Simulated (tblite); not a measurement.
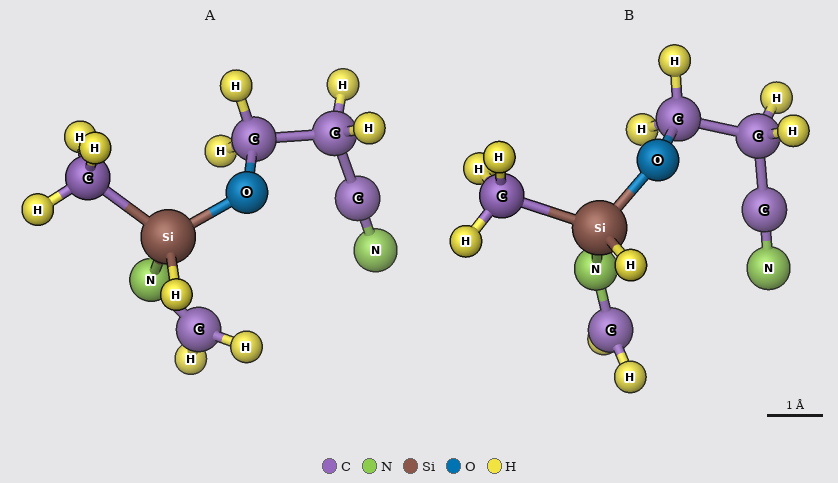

Two geometries of C₅H₁₀N₂OSi, drawn at one scale. One is the start of a relaxation, the other its converged end. A ball-and-stick model, seen at a tilt.

Computed with GFN2-xTB geometry optimisation, gas phase (tblite). 

Which of the two is the end point?

Structure B is the relaxed one. The largest moves after the best rigid fit, 0.86 Å, are those of H atoms. Largest moves by element: H 0.86 Å, N 0.73 Å, O 0.62 Å, C 0.40 Å, Si 0.28 Å. Near-neighbour distances that change, for instance: C–N 1.296 → 1.246 Å, C–Si 1.852 → 1.899 Å, C–O 1.427 → 1.391 Å, H–Si 1.488 → 1.460 Å. Among the angles between lasting bonds that change: C–N–Si 115.3° → 136.5°, N–Si–H 108.1° → 122.0°, Si–O–C 118.9° → 129.4°. Among other motions, groups turn about N–Si by about 55°, C–O by about 40°, O–Si by about 25°. The energy falls by 12.5 kcal/mol in 129 geometry steps. Cost: 3.3 s on 1 thread of Intel(R) Xeon(R) Processor @ 2.50GHz (shared host).
